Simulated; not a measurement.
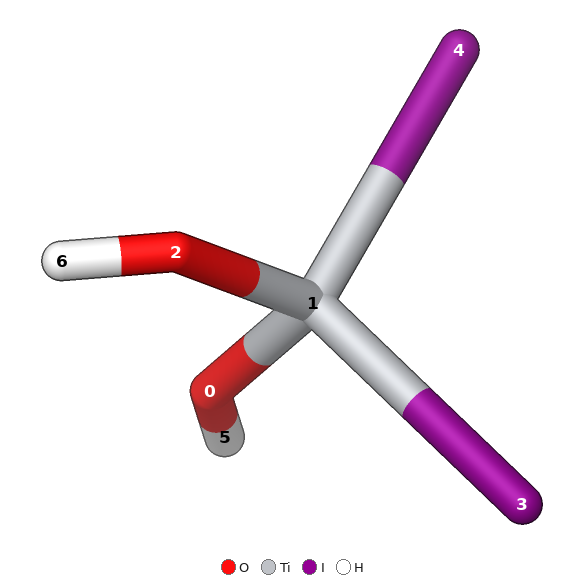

The structure as it stands in the input. Atoms are numbered from 0, in the order of the input.

Input:

```yaml
crystal:
  periodic: [false, false, false]
  atoms:
    - {symbol: O, position_ang: [-0.899380, -0.074367, 1.190596]}
    - {symbol: Ti, position_ang: [0.038770, 0.122660, -0.278044]}
    - {symbol: O, position_ang: [1.486609, -0.882586, -0.214601]}
    - {symbol: I, position_ang: [-1.420354, -0.550626, -2.287104]}
    - {symbol: I, position_ang: [0.689725, 2.600176, -0.516527]}
    - {symbol: H, position_ang: [-1.697585, 0.209349, 1.637555]}
    - {symbol: H, position_ang: [1.863515, -1.492608, 0.422525]}
basis:
  gaussian: {orbitals: def2-SVP}
magnetization: {spin_polarized: true, initial_magnetization: 0}
hamiltonian: {xc: {name: BLYP}, dispersion: d4}
md: {timestep: 1 fs, n_steps: 30, ensemble: nve, temperature: 1500, initial_velocities: maxwell_boltzmann, seed: 911}
```

It was started with:

```sh
dft run in.yaml --threads 4 --pin off --events-out ev --progress --plain --max-ram 11315MiB
```

What the program printed (its end):

```
mean field -43440.66467550 eV, -1596.4149816845 hartree, gradient 1.3e-5 eV, S^2 0.000000; 0 other end points of the search recorded, 0 dependent functions left out
the calculation of the forces begins
reference -43440.66510143 eV, -1596.4149973373 hartree; 45, 45 occupied and 76, 76 virtual orbitals, 1414 factors
1414 factors; their error is unknown
mean field -43440.66467550 eV, -1596.4149816845 hartree, gradient 1.3e-5 eV, S^2 0.000000; 1 other end points of the search recorded, 0 dependent functions left out
the calculation of the forces begins
reference -43440.66510143 eV, -1596.4149973373 hartree; 45, 45 occupied and 76, 76 virtual orbitals, 1414 factors
md step    30: t =    30.00 fs  T =   810.4 K  F+E_penalty+E_count = -43441.21454940 eV  E_kin = 0.523778 eV  conserved = -43440.69077109 eV  (29 SCF iters, 5 dispersion substeps)
Total energy: -43441.21497533 eV, -1596.4352048302 hartree
Atom 0 at    -0.893548     0.135596     1.129659 Å, force     0.533859     0.193560    -0.531146 eV/Å
Atom 1 at     0.006327     0.228830    -0.470006 Å, force    -2.547054     0.493108     1.777819 eV/Å
Atom 2 at     1.455481    -0.619326    -0.233193 Å, force     2.858542    -2.355072     1.372179 eV/Å
Atom 3 at    -1.467707    -0.653794    -2.307129 Å, force    -0.585420    -0.359395    -0.915555 eV/Å
Atom 4 at     0.743869     2.596222    -0.416997 Å, force     0.422699     1.728450    -0.278546 eV/Å
Atom 5 at    -0.606182     0.731102     1.862580 Å, force    -0.231347    -0.302470    -0.264090 eV/Å
Atom 6 at     1.859315    -1.080819     0.566041 Å, force    -0.451279     0.601819    -1.160661 eV/Å
Dipole moment:     0.390669    -0.157744     0.572004 e Å
```

Self-consistency was reached.

Time and hardware: the run behind this (7 atoms in its input) needed 77 s of wall time on 4 threads of Intel Xeon Platinum 8488C. The host was shared, and the program was a development build.
